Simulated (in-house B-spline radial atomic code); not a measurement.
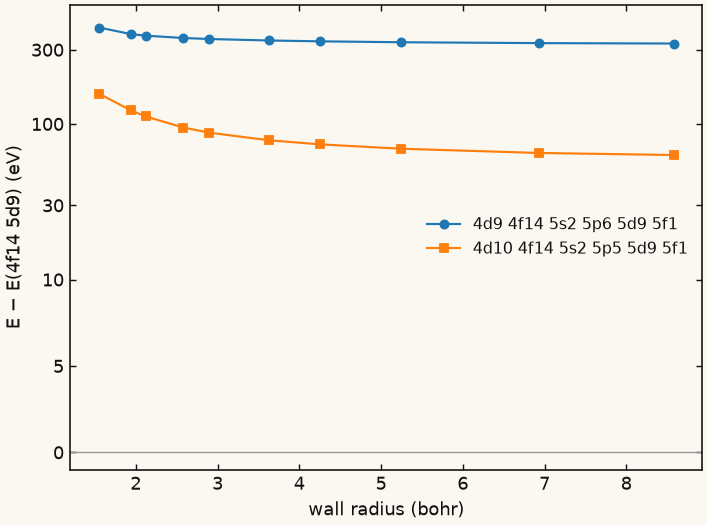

System: the Pt⁺ ion, configuration [Xe] 4f14 5d9 (high spin). It is put inside a hard spherical wall of varying radius. Computed with an in-house B-spline radial code: non-relativistic PBE, spin-polarised, spherical fractional occupations, point nucleus, hard spherical wall, basis-set limit. The plot shows the energy of other fillings against the starting one at the same radius, on a scale that is linear within ±10 eV and logarithmic beyond.

Q: Does confinement change the order of these fillings?

A: Against 4f14 5d9: 4d9 4f14 5s2 5p6 5d9 5f1 lies 328.9 eV above it at 8.58 bohr and never crosses it, ending at 416.8 eV at 1.55 bohr; 4d10 4f14 5s2 5p5 5d9 5f1 lies 63.1 eV above it at 8.58 bohr and never crosses it, ending at 156.5 eV at 1.55 bohr. At the tightest wall the lowest of the fillings run is 4f14 5d9; others weren't tried.

Time and hardware: 30 timed runs behind this needed 0.06 to 0.09 s of wall time each (median 0.06 s), on one thread (processor not recorded).
